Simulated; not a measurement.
CH$_{5}$ISiTe: several calculations on one system

**1. Relaxation**

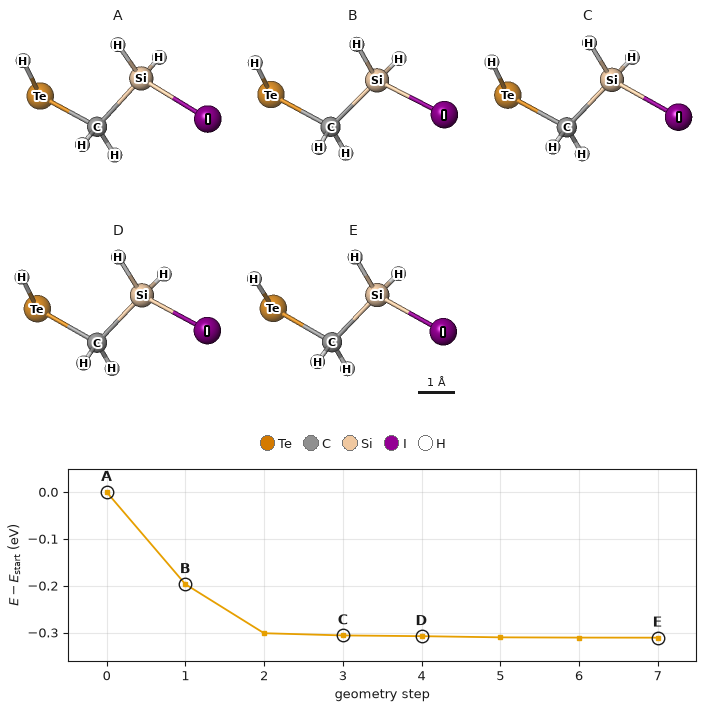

Frames of a relaxation of CH₅ISiTe, marked on the history of the run. A ball-and-stick model, seen at a tilt.

The run was meant to prepare an end point of a later path (torsion) calculation, from a guessed geometry; whether the relaxed structure still is that end point isn't judged here.

Method: RKS PBE0-D4/def2-SVP. Settings: no spin polarisation; force threshold 0.015 eV/Å; at most 40 steps.

> Describe the path.

After 7 geometry steps the energy has fallen by 0.311 eV. Largest force component: 2.1 eV/Å at the start, 0.0048 eV/Å at the end. The largest move after the best rigid fit is that of an H atom, 0.14 Å. By element the largest moves are H 0.14 Å, Te 0.09 Å, I 0.07 Å, Si 0.06 Å, C 0.04 Å. Among the contacts that change: C–Te 2.076 → 2.173 Å, H–Te 1.755 → 1.665 Å, H–Si 1.410 → 1.488 Å, I–Si 2.523 → 2.467 Å. Among the angles between lasting bonds that change: Te–C–H 110.1° → 105.5°, Si–C–H 110.8° → 113.9°, C–Si–I 106.6° → 109.6°. From step 0 to 1: an H atom moves most (0.17 Å), energy −0.197 eV. From step 1 to 3: an H atom moves most (0.09 Å), energy −0.109 eV. From step 3 to 4: the I atom moves most (0.09 Å), energy −0.002 eV. From step 4 to 7: an H atom moves most (0.09 Å), energy −0.003 eV.

```json
{"step": "0", "E − E(0), eV": "0.0000", "largest force component, eV/Å": "2.1217"}
{"step": "1", "E − E(0), eV": "-0.1966", "largest force component, eV/Å": "1.6835"}
{"step": "2", "E − E(0), eV": "-0.3012", "largest force component, eV/Å": "0.3862"}
{"step": "3", "E − E(0), eV": "-0.3059", "largest force component, eV/Å": "0.1999"}
{"step": "4", "E − E(0), eV": "-0.3075", "largest force component, eV/Å": "0.0640"}
{"step": "5", "E − E(0), eV": "-0.3100", "largest force component, eV/Å": "0.0511"}
{"step": "6", "E − E(0), eV": "-0.3105", "largest force component, eV/Å": "0.0347"}
{"step": "7", "E − E(0), eV": "-0.3107", "largest force component, eV/Å": "0.0048"}
```

**2. Relaxation**

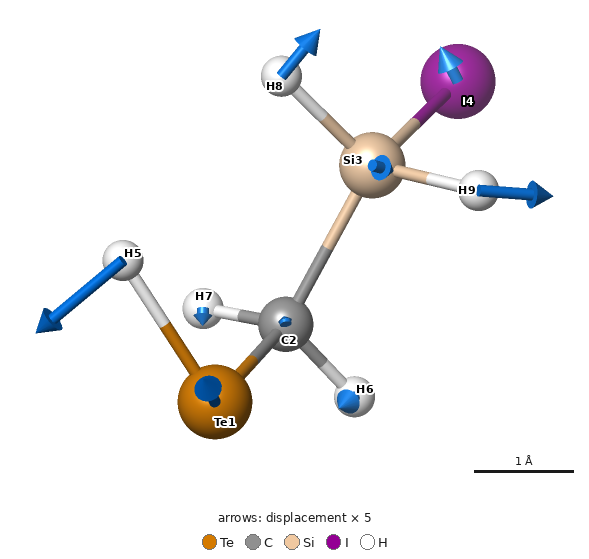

A relaxation of CH5ISiTe. The starting structure is drawn; blue arrows show the displacements, magnified 5 times. The two geometries are superimposed by the best rigid fit.

A ball-and-stick model, seen from a free direction.

The run was meant to prepare an end point of a later path (torsion) calculation, from a guessed geometry; whether the relaxed structure still is that end point isn't judged here.

The calculation used RKS PBE0-D4/def2-SVP.

Input file:
```yaml
crystal:
  periodic: [false, false, false]
  atoms:
    - { symbol: Te, position_ang: [-0.7316, 2.194, 0.0927] }
    - { symbol: C, position_ang: [0.49, 0.5686, 0.5121] }
    - { symbol: Si, position_ang: [2.13873, 0.79816, -0.36155] }
    - { symbol: I, position_ang: [3.55922, -1.19709, 0.24386] }
    - { symbol: H, position_ang: [-0.6199, 1.9317, -1.6394] }
    - { symbol: H, position_ang: [0.63218, 0.51237, 1.61662] }
    - { symbol: H, position_ang: [-0.00434, -0.37863, 0.1806] }
    - { symbol: H, position_ang: [1.91364, 0.84466, -1.75255] }
    - { symbol: H, position_ang: [2.74869, 1.97449, 0.12315] }
basis:
  gaussian: { orbitals: def2-SVP }
hamiltonian:
  xc: pbe0
  dispersion: d4
relax:
  f_tol: 0.015
  max_steps: 40
output:
  orbitals: {}
```

Command:
```bash
dft run input.yaml --threads 2 --pin off --max-ram 3072MiB --backend cpu --events-out ev --progress --plain --runs-dir out
```

Question: Describe the change and its energy.

Answer: After 8 accepted moves (9 points after the start) the energy has fallen by 7.07 kcal/mol. Largest force component: 1.8 eV/Å at the start, 0.01 eV/Å at the end. The line search rejected the trial step at point 6 of the run, counted from 0. The forces were under the threshold at step 7 (counted from 0), but the run went on from there. H5 moves most after the best rigid fit: 0.25 Å. Largest moves by element: H 0.25 Å, Te 0.12 Å, I 0.08 Å, Si 0.07 Å, C 0.02 Å. Some distances before and after: Te1–C2 2.076 → 2.172 Å, Te1–H5 1.755 → 1.665 Å, Si3–H8 1.410 → 1.489 Å, Si3–I4 2.523 → 2.467 Å. Bond angles that change, for instance: I4–Si3–H8 110.7° → 107.3°, Si3–C2–H7 110.7° → 113.9°, C2–Si3–I4 106.6° → 109.6°. The run took 55 s on 2 threads of Arm Neoverse V1, on a shared host, peak memory 0.3 GiB.

**3. Path**

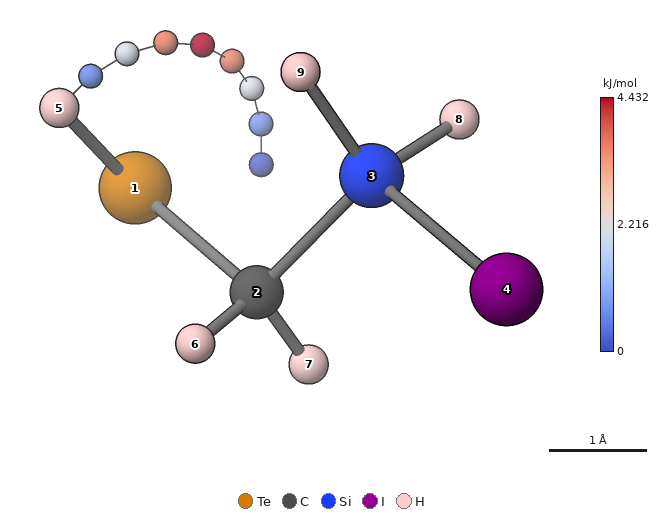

A nudged-elastic-band calculation for CH5ISiTe. Images are numbered from 0 (start) to 8 (end). The start is drawn whole; smaller spheres mark the moving atoms (H) in the later images, joined by lines and coloured by the energy of the image relative to the start. Style: ball-and-stick. Shown at a tilt.

The calculation used RKS PBE0-D4/def2-SVP. Run with 7 movable images; climbing image; force threshold 0.03 eV/Å; iteration limit 46; starting path through a guess of the saddle point.

Describe the path and its energy.

The motion is a rotation about the Te1–C2 bond by about 135°. No bond forms or breaks between the ends. Bond angles that change up to the highest image, for instance: Si3–C2–H6 113.9° → 110.5°, Te1–C2–Si3 108.6° → 111.0°. The two ends have the same energy, and the highest point, image 4, lies 4.43 kJ/mol above the start. The band converged in 8 iterations. The largest component of the band force went from 8.3 to 0.018 eV/Å. The climbing image converged on the top of the path. Its vibrational analysis gives one imaginary mode (133i cm⁻¹), as a transition state must have.

The run took 4.9 min on 2 threads of Arm Neoverse V1, with other jobs on the host, peak memory 0.3 GiB.
